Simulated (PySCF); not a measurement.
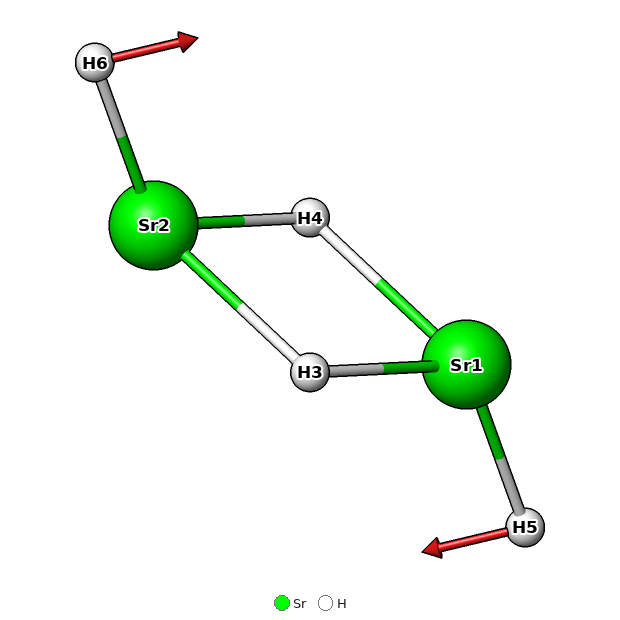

The arrows show one normal mode. Harmonic vibrations computed with RKS-based PBE0, Sr def2-TZVP with ECP28, H def2-TZVP; scalar-relativistic core potentials; density fitting (PySCF 2.14.0) at a stationary point of the same level.

Q: What kind of motion is it?

A: Mostly H–Sr–H bending.

Q: Estimate its harmonic wavenumber.

A: 174 cm⁻¹, infrared intensity 0.0 km/mol; it is mode 3 of 12 counted from the lowest.

The PySCF run behind this (6 atoms in its input) took 47 s of wall time on 2 threads of Arm Neoverse V2. The host was shared with other jobs, which can slow a run.
